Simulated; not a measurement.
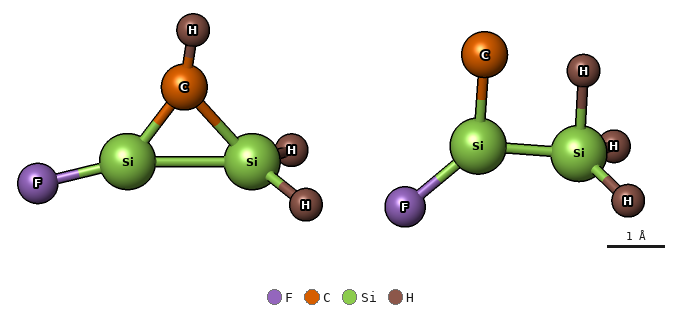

Two geometries of CH$_{3}$FSi$_{2}$, drawn at one scale. One is the start of a relaxation, the other its converged end. Style: ball-and-stick. Shown from a free direction.

Computed with RKS PBE-D4/def2-SVP. Set-up: force threshold 0.03 eV/Å; at most 250 steps.

Q: Which one is relaxed?

A: The left one is the relaxed one. After 13 geometry steps the energy has fallen by 586.6 kJ/mol. Largest force component: 15 eV/Å at the start, 0.01 eV/Å at the end. An H atom moves most after the best rigid fit: 1.21 Å. Largest moves by element: H 1.21 Å, C 0.96 Å, F 0.68 Å, Si 0.35 Å. Near-neighbour distances that change, for instance: H–Si 1.592 → 2.782 Å, C–H 1.799 → 1.101 Å, C–Si 2.592 → 1.915 Å, Si–Si 1.802 → 2.214 Å. New bonds form, among them: C–H (1.80 → 1.10 Å). Bonds break, among them: H–Si (1.59 → 2.78 Å). Among the angles between lasting bonds that change: C–Si–Si 93.4° → 56.6°, F–Si–Si 132.3° → 164.9°, F–Si–C 134.3° → 138.5°. Cost: 8 s on 2 threads of AMD EPYC 9R45 96-Core (shared host).
